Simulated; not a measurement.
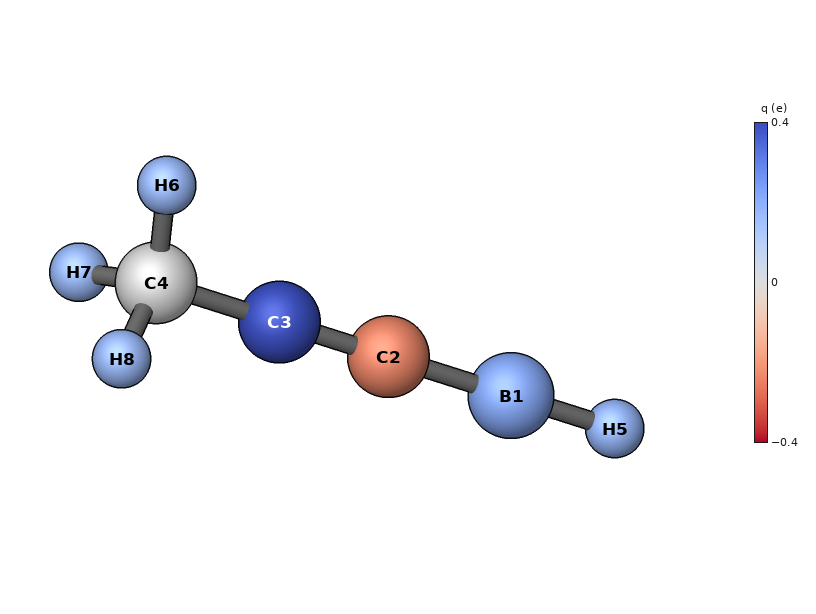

Atoms are coloured by their Mulliken charges. Charge +1, singlet. The computed structure is the end point of a PBE-D4/def2-SVP optimisation. No frequency run is at hand to confirm it as a minimum. Method: RKS PBE-D4/def2-SVP.

Give the Mulliken charges atom by atom.

| atom | value (e) |
| --- | --- |
| B1 | 0.20 |
| C2 | −0.23 |
| C3 | 0.39 |
| C4 | 0.00 |
| H5 | 0.17 |
| H6 | 0.16 |
| H7 | 0.16 |
| H8 | 0.16 |

Mulliken values depend strongly on the basis set and can even reverse the polarity of a bond.

Run time: the run behind this (8 atoms in its input) needed 10 s (wall time) on 2 threads of Arm Neoverse V1. The host was shared, so the time is rough. The program was a development build.
